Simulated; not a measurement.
# Layer-resolved density of states of three layers of 1T-BiTeBr

The density of states of three layers of 1T-BiTeBr, projected onto the atoms of each layer (PBE-D3(BJ), 12 × 12 k-points in the plane). Symbols along the top name the layers, the dashed line is the valence edge. The brightest or darkest 1 % of values share one colour.

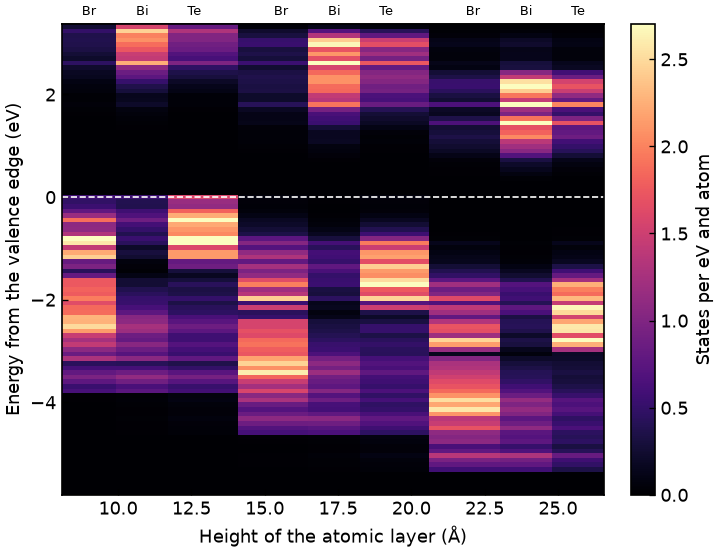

On this mesh of k-points the gap is 0.30 eV, and no layer has states in it. In the top 1 eV of the valence band the Te layer at 12.6 Å has the most states per atom (2.16 per eV), in the lowest 1 eV of the conduction band the Bi layer at 23.9 Å (0.75). Only some of the empty bands were computed, so the map stops below the last of them and may lack states near its top. Spin–orbit coupling is left out. The sheet is a model: the run doesn't tell whether it can be made.

Run time: 61 s on 4 threads of Intel Xeon Platinum 8375C at 2.90GHz (Ice Lake), shared host (SCF, bands and DOS, PBE-D3(BJ), BiTeBr, 9 atoms, k-mesh 12×12×1, cutoff 420 eV).
